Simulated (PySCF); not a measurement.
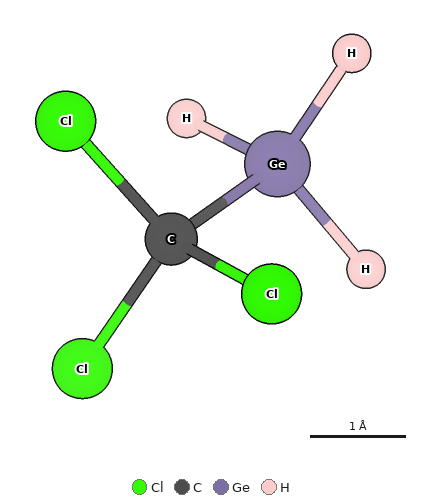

*The structure as given in the input (ball-and-stick view, seen at a tilt). Sticks mark near contacts.*

Bond lengths as drawn: C–Cl 1.78 Å, C–Ge 1.99 Å and Ge–H 1.53 Å.

# NMR shielding calculation of CH3Cl3Ge

CH3Cl3Ge, SMILES Cl[C](Cl)(Cl)[GeH3], computed with GIAO PBE0/pcSseg-1 NMR shielding, non-relativistic, IEF-PCM dimethylsulfoxide (PySCF 2.14.0).

The geometry comes from this level: PBE0-D3(BJ)/def2-SVP. It belongs to a series of runs on one base structure; here: solvent dimethylsulfoxide.

Input file
```
{"job": {"kind": "nmr", "xc": "PBE0", "basis": "pcSseg-1", "solvent": "dimethylsulfoxide", "pop": false}, "charge": 0, "multiplicity": 1}
Cl     1.492289    -0.351944     1.434630
C      0.706400    -0.042185    -0.132593
Cl     1.322726     1.479917    -0.820788
Cl     1.047537    -1.386078    -1.249376
Ge    -1.261272     0.107966     0.135879
H     -1.495724     1.276759     1.101021
H     -1.738149    -1.223812     0.728721
H     -1.884957     0.373294    -1.240053
```

The first line tells a small driver script what to run in PySCF; the rest is the geometry in Å.

Machine: 1 CPU thread, shared host.

Command:
```bash
OMP_NUM_THREADS=1 python <driver script> task.json out
```

The program's output
```
coarse grid: 38960 points
cycle   1  E = -3496.3431490029  dE = -1.932e-01  |g| = 9.581e-01  |ddm| = 2.904e+00
cycle   2  E = -3496.1841829651  dE =  1.590e-01  |g| = 1.246e+00  |ddm| = 1.369e+00
cycle   3  E = -3496.4308858871  dE = -2.467e-01  |g| = 2.377e-01  |ddm| = 1.014e+00
cycle   4  E = -3496.4430705766  dE = -1.218e-02  |g| = 7.632e-02  |ddm| = 2.340e-01
cycle   5  E = -3496.4440678070  dE = -9.972e-04  |g| = 5.344e-03  |ddm| = 5.426e-02
cycle   6  E = -3496.4440733408  dE = -5.534e-06  |g| = 1.498e-03  |ddm| = 8.314e-03
final grid: 75600 points
cycle   7  E = -3496.4440739229  dE = -2.784e-07  |g| = 1.061e-03  |ddm| = 2.845e-03
cycle   8  E = -3496.4440740058  dE = -8.286e-08  |g| = 8.921e-04  |ddm| = 2.065e-03
cycle   9  E = -3496.4440741348  dE = -1.290e-07  |g| = 2.133e-04  |ddm| = 8.930e-04
cycle  10  E = -3496.4440741422  dE = -7.371e-09  |g| = 3.821e-05  |ddm| = 1.675e-04
cycle  11  E = -3496.4440741425  dE = -3.220e-10  |g| = 4.727e-06  |ddm| = 3.175e-05
```

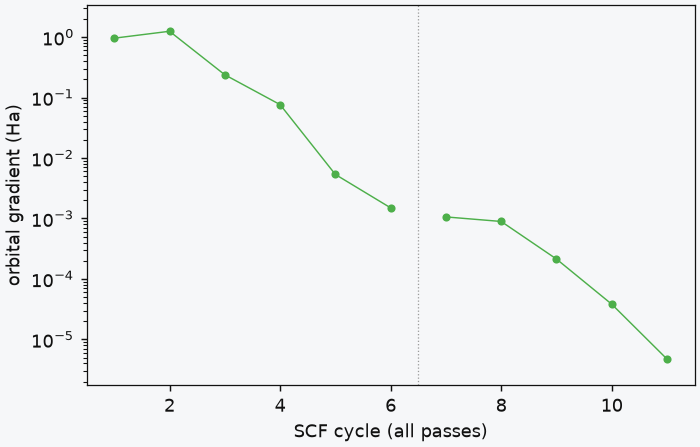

*Convergence of the self-consistent field: orbital gradient against the SCF cycle. The dotted line marks the change from a coarse to the final integration grid.*

The first 6 cycles use a coarse grid, the final grid takes over at cycle 7, and the field converges after 11 cycles in all.

```
converged SCF energy = -3496.4440741425

GIAO shielding tensors (ppm)
atom      isotropic    diamagn.    paramagn.     s11        s22        s33       span
  0 Cl     507.125    1145.259    -638.134    154.029    427.877    939.469    785.440
  1 C       72.467     244.613    -172.146     52.032     82.656     82.713     30.680
  2 Cl     507.035    1145.244    -638.209    153.965    427.618    939.521    785.556
  3 Cl     507.252    1145.245    -637.993    154.290    427.983    939.482    785.192
  4 Ge    1454.121    2753.484   -1299.363   1373.684   1373.703   1614.977    241.293
  5 H       26.485      26.387       0.098     20.048     22.634     36.772     16.724
  6 H       26.485      26.383       0.102     20.047     22.630     36.776     16.729
  7 H       26.484      26.406       0.078     20.048     22.631     36.773     16.725
```

Key numbers

| quantity | value |
| --- | --- |
| outcome | converged |
| total energy | −3496.444074 hartree |
| HOMO | −8.46 eV |
| LUMO | −1.03 eV |
| dipole moment | 2.38 D |
| isotropic shielding, Cl | 507.0 to 507.3 ppm |
| isotropic shielding, C | 72.5 ppm |
| isotropic shielding, Ge | 1454.1 ppm |
| isotropic shielding, H | 26.5 ppm |
| wall time | 15 s |
| peak memory | 0.85 GiB |

Notes

Spin–orbit coupling is left out, which matters for the heavy atoms.
